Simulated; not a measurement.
# CH6Si (methylsilane): RPA@PBE/def2-TZVP

Aim: the energy change on altering one bond length of CH6Si (methylsilane) at RPA@PBE/def2-TZVP, from 2 runs. 

The calculation is run with an electronic-structure code.

45 further runs of the same task are left out: 45 set aside as unsound or not needed.

## Step 1: Starting point

CH6Si: 8 atoms, total charge 0, spin state singlet. SMILES: `C[SiH3]`. The shape is that of a PBE0-D4/def2-TZVP optimisation.

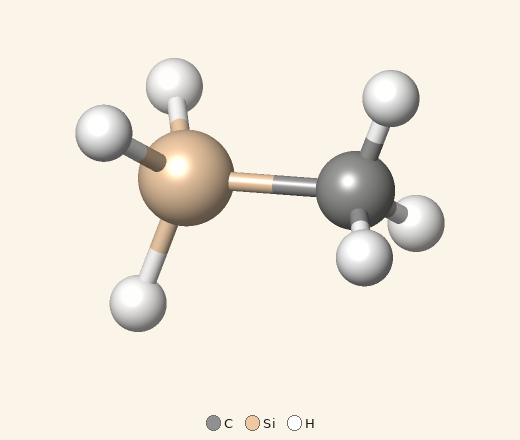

Viewed from a chosen angle; carbon grey, silicon light orange, hydrogen white.

## Step 2: The energy at RPA@PBE/def2-TZVP

Contents of job.yaml:

```yaml
crystal:
  periodic: [false, false, false]
  atoms:
    - {symbol: C, position_ang: [-0.181500, 0.239740, -0.940300]}
    - {symbol: Si, position_ang: [0.162420, -0.214550, 0.841500]}
    - {symbol: H, position_ang: [-1.240470, 0.112510, -1.175580]}
    - {symbol: H, position_ang: [0.395470, -0.391420, -1.619800]}
    - {symbol: H, position_ang: [0.086600, 1.280720, -1.133860]}
    - {symbol: H, position_ang: [-0.624960, 0.646220, 1.765390]}
    - {symbol: H, position_ang: [1.605560, -0.040010, 1.159870]}
    - {symbol: H, position_ang: [-0.203110, -1.633210, 1.102780]}
basis:
  gaussian: {orbitals: def2-TZVP}
hamiltonian: {xc: {name: PBE}}
correlation: {method: rpa, frozen_orbitals: {C: 1, H: 0, Si: 5}}
accuracy: high
```

The run is started by

```
$ dft run job.yaml --threads 1 --pin off --max-ram 3480MiB --events-out events.jsonl --progress --plain --runs-dir runs
```

Log:

```text
Warning: RAYON_NUM_THREADS=1 ignored (pool sized by the plan → 1); use --threads N
Functional definition: PBE
  name "PBE"
  parameter kappa = 0.804
  parameter beta = 0.06672455060314922
  exchange = pbe_x(kappa = kappa, mu = beta*pi^2/3)
  correlation = pbe_c(beta = beta)
1981 factors; integrals over basis functions are off by at most 3.8e-9 eV
mean field evaluation 1: about -8998.9310 eV, gradient 6.0e1 eV
mean field evaluation 2: about -8998.9206 eV, gradient 6.0e1 eV
mean field evaluation 4: about -9006.8286 eV, gradient 1.0e1 eV
mean field evaluation 8: about -9007.1575 eV, gradient 2.7e-1 eV
mean field evaluation 16: about -9007.1578 eV, gradient 9.6e-6 eV
mean field -9007.15775113 eV, -331.0069420833 hartree, gradient 5.7e-8 eV, S^2 0.000000; 0 other end points of the search recorded, 0 dependent functions left out
6 core orbitals not correlated: weight in the atoms' cores, before any rotation towards them, 1.000 or more for the frozen orbitals, at most 0.000 for the correlated occupied ones
reference -8987.76179548 eV, -330.2941538601 hartree; 7, 7 occupied and 91, 91 virtual orbitals, 1981 factors
Total energy: -9003.15945255 eV, -330.8600073205 hartree
```

Wall time 11 s (1 thread of Arm Neoverse V2, shared host); peak memory 0.36 GiB.

## Step 3: The distorted shape

Contents of molecule.yaml:

```yaml
crystal:
  periodic: [false, false, false]
  atoms:
    - symbol: C
      position_ang: [-0.456629, 0.603163, -2.365704]
    - symbol: Si
      position_ang: [0.162420, -0.214550, 0.841500]
    - symbol: H
      position_ang: [-1.515599, 0.475933, -2.600984]
    - symbol: H
      position_ang: [0.120341, -0.027997, -3.045204]
    - symbol: H
      position_ang: [-0.188529, 1.644143, -2.559264]
    - symbol: H
      position_ang: [-0.624960, 0.646220, 1.765390]
    - symbol: H
      position_ang: [1.605560, -0.040010, 1.159870]
    - symbol: H
      position_ang: [-0.203110, -1.633210, 1.102780]
basis:
  gaussian:
    orbitals: def2-TZVP
hamiltonian:
  xc: pbe
correlation:
  method: rpa
  frozen_orbitals: {C: 1, H: 0, Si: 5}
accuracy: high
```

The run is started by

```
$ dft run molecule.yaml --threads 1 --pin off --max-ram 3480MiB --events-out events.jsonl --progress --plain --runs-dir runs
```

Log (excerpt; [...] marks lines left out):

```text
Warning: RAYON_NUM_THREADS=1 ignored (pool sized by the plan → 1); use --threads N
Functional definition: PBE
  name "PBE"
[...]
1913 factors; integrals over basis functions are off by at most 2.0e-8 eV
[...]
mean field -9003.49809885 eV, -330.8724523425 hartree, gradient 5.5e-8 eV, S^2 0.000000; 1 other end points of the search recorded, 0 dependent functions left out; unrestricted orbitals would lower it
[...]
unrestricted determinant -8985.32674555 eV, -330.2046674257 hartree, S^2 0.8884
6 core orbitals not correlated: weight in the atoms' cores, before any rotation towards them, 1.000 or more for the frozen orbitals, at most 0.000 for the correlated occupied ones
reference -8982.97079711 eV, -330.1180879175 hartree; 7, 7 occupied and 91, 91 virtual orbitals, 1913 factors
Total energy: -8999.47561745 eV, -330.7246288775 hartree
```

It took 15 s on 1 thread of Arm Neoverse V2, shared host; peak memory 0.39 GiB.

## Step 4: What came out

Level: RPA@PBE/def2-TZVP, 6 core orbitals frozen.

| quantity | value |
| --- | --- |
| first shape: total energy | -330.86001 Eh |
| first shape: RPA correlation energy (valence) | -565.9 mEh |
| distorted shape: total energy | -330.72463 Eh |
| distorted shape: RPA correlation energy (valence) | -606.5 mEh |
| energy change with the C1–Si2 bond stretched from 1.871 to 3.367 Å | 3.684 eV |

In words: One bond (distorted shape) is far stretched, which a spin-restricted single reference describes badly; a broken-symmetry solution may lie lower. With the C1–Si2 bond stretched from 1.871 to 3.367 Å the energy rises by 3.68 eV (355 kJ/mol). The first shape isn't relaxed at this level, so the change isn't measured from a minimum. A restricted reference can't describe the breaking bond well at this length. The restricted solution (distorted shape) is unstable to spin breaking: an unrestricted one lies lower.
